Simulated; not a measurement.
**Calibrating MP2/def2-TZVPP on molecular compounds of Ge**

The vertical ionisation energy (cation less neutral) in eV of 7 molecular compounds of Ge: x at MP2/def2-TZVPP, y at CCSD(T)/def2-TZVPP. Shapes, held fixed at every level: PBE0-D4/def2-TZVP. Flexible molecules stand in one conformer, not always the lowest. Programs: an electronic-structure code.

```
                               molecule  x (eV)  y (eV)
                            GeH2(SeH)Cl    9.57    9.50
                               GeH3(SH)    9.77    9.68
                              GeH3(NH2)   10.05    9.83
C3H6F2Ge (SMILES C=C[CH2][GeH]([F])[F])   10.22   10.05
                       Ge(CH3)(SiH3)ClF   10.46       ?
  C2H6F2GeO (SMILES CC[O][GeH]([F])[F])   11.62   11.17
                              GeH(CN)F2   14.03   13.63
```

Q: Fit y = c + s·x to the known rows and predict y for Ge(CH3)(SiH3)ClF.

A: 
1. Means of the 6 rows: x = 10.8767, y = 10.643.
2. Σ(Δx)² = 14.543, Σ(Δx·Δy) = 13.431, so the slope is 13.431/14.543 = 0.92354.
3. Intercept: 10.643 − (0.92354) × 10.8767 = 0.598. The largest residual of the fit is 0.16.
4. Ge(CH3)(SiH3)ClF: 0.598 + 0.92354 × 10.46 = 10.26 eV.

CCSD(T)/def2-TZVPP gives 10.35 eV, so the prediction is off by -0.09 eV, within the largest residual. Uncorrected, MP2/def2-TZVPP misses Ge(CH3)(SiH3)ClF by +0.11 eV, and the other rows by 0.23 on average. The line overshoots: the miss goes from +0.11 to -0.09. Left out in turn, the other rows are missed by 0.16 eV on average. Cations run unrestricted. Relativity is left out for Ge, Se. Outer-core shells of Ge, Se are correlated, in sets that cover them unevenly.

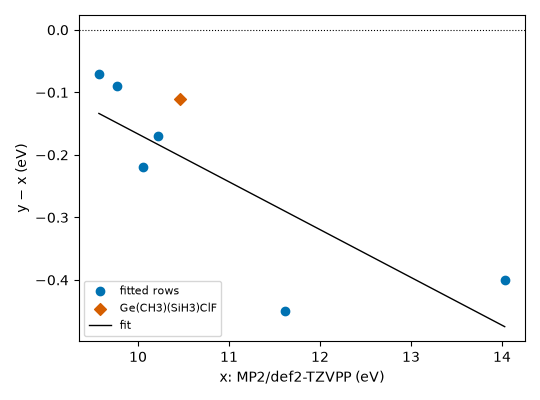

The correction y − x against x, with the fitted line and the withheld molecule.

Timing: 7 timed runs behind this (CCSD(T)/def2-TZVPP single point; inputs of 6 to 12 atoms) took 3.7 to 39 s of wall time each (median 14 s), on 2 to 3 threads of AMD EPYC 7R13 (where recorded), plus one NVIDIA H100 GPU for 5 of the runs. Launch command of the longest: `dft run in.yaml --threads 2 --pin off --events-out ev --progress --plain --max-ram 32768MiB --backend cuda --devices 0, --max-vram 18GiB`. Some hosts and some GPUs were shared, and the program was a development build.
